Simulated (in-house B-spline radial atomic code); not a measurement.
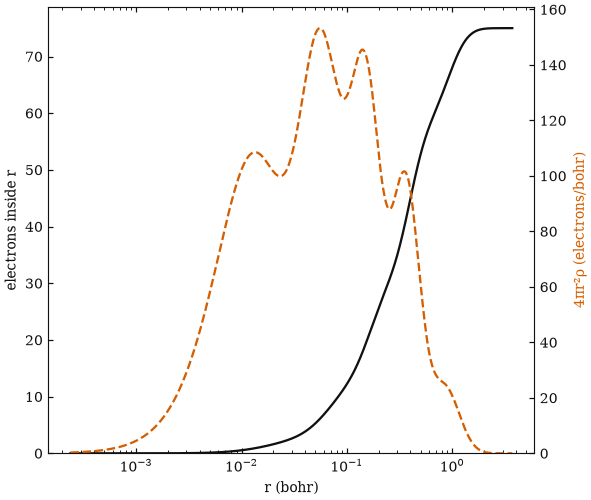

System: Po⁹⁺ (Z = 84, 75 electrons), configuration [Xe] 4f14 5d7 (high spin). Method: non-relativistic PBE, spin-polarised, spherical fractional occupations, point nucleus, basis-set limit; computed with an in-house B-spline radial code.

```
Z = 84
electrons = 75.0
configuration = [Xe] 4f14 5d7
hamiltonian = nr
method = pbe,pbe
spin_polarised = True
```

The run was one of a batch (task.json lists them), launched with:
```bash
python run_scf.py task.json out
```

The plot shows the number of electrons inside radius r (solid) and the radial density 4πr²ρ (dashed).

Q: Describe it and give its main numbers.

Answer: The count levels off at 75 electrons. Half of them lie within 0.326 bohr, 90 % within 0.974 bohr and 99 % within 1.59 bohr. The radial density has minima at 0.023, 0.094 and 0.25 bohr, where the count stands at 1.9, 11.4 and 30.8; these part the shells that the density resolves.

The calculation behind this took 0.22 s of wall time on one thread (processor not recorded).
